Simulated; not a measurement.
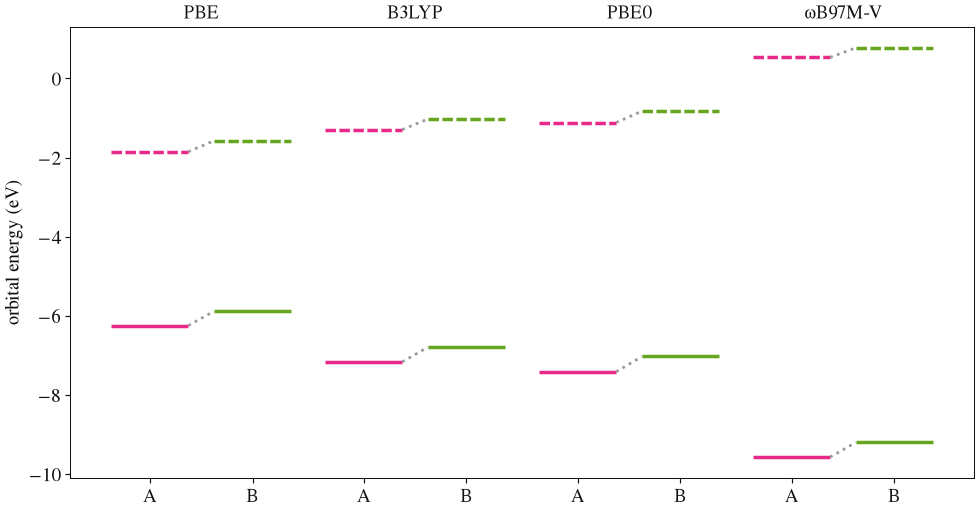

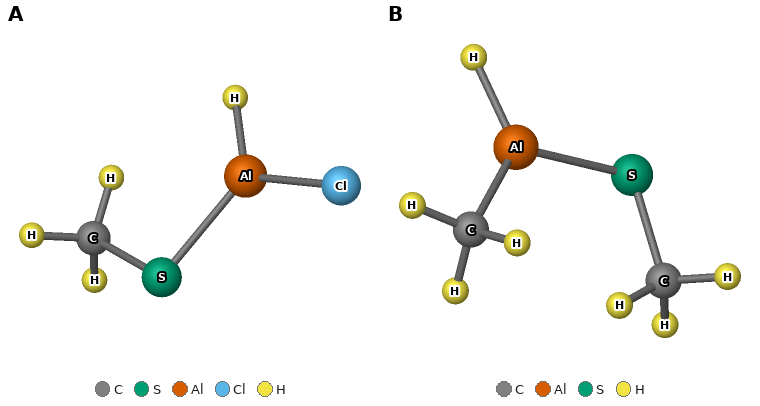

One change: A, CH₄AlClS (SMILES C[S][AlH][Cl]), becomes B, C₂H₇AlS (SMILES [CH3][AlH][S]C). Cl on Al is replaced by CH₃. HOMO (solid) and LUMO (dashed) computed in def2-TZVPP at PBE0-D4/def2-TZVP geometries, both minima by their frequencies, gas phase. Empty levels above zero depend strongly on the basis.

What does the change do to HOMO and LUMO?

PBE: the HOMO rises by 0.36 eV, the LUMO rises by 0.28 eV, and the separation goes from 4.39 to 4.31 eV. B3LYP: the HOMO rises by 0.37 eV, the LUMO rises by 0.27 eV, and the separation goes from 5.87 to 5.77 eV. PBE0: the HOMO rises by 0.39 eV, the LUMO rises by 0.29 eV, and the separation goes from 6.30 to 6.20 eV. ωB97M-V: the HOMO rises by 0.37 eV, the LUMO rises by 0.24 eV, and the separation goes from 10.11 to 9.97 eV.

Do the functionals agree on the effect?

They agree on the direction for both levels; the HOMO shift lies between 0.36 and 0.39 eV and the LUMO shift between 0.24 and 0.29 eV, while the separations themselves differ by up to 5.7 eV between functionals.

Known limits of this run: one conformer of each flexible molecule.
